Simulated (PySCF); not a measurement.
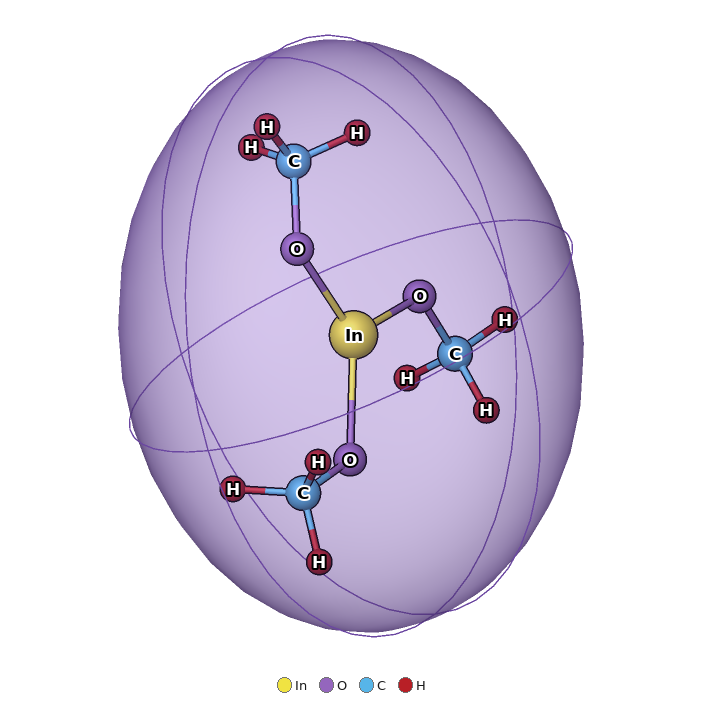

The ellipsoid shows the static dipole polarisability: its half-axes are proportional to the principal values. The computed structure is the end point of a PBE0-D3(BJ)/def2-SVP optimisation. No frequency run is at hand to confirm it as a minimum. Level of theory: CAM-B3LYP/def2-SVPD, core potentials on In (PySCF 2.14.0).

How large and how anisotropic is the polarisability?

Answer. Principal values 64.5, 95.3, 95.9 bohr³; mean 85.2 bohr³ (12.63 Å³); anisotropy 31.1 bohr³, so the longest axis is 1.49 times the shortest.

The TDDFT CAM-B3LYP/def2-SVPD run behind this (16 atoms in its input) needed 16 min of wall time on one thread of Intel Xeon at 2.5 GHz, with a peak memory of 1.5 GiB. The host was shared, so the time is rough.
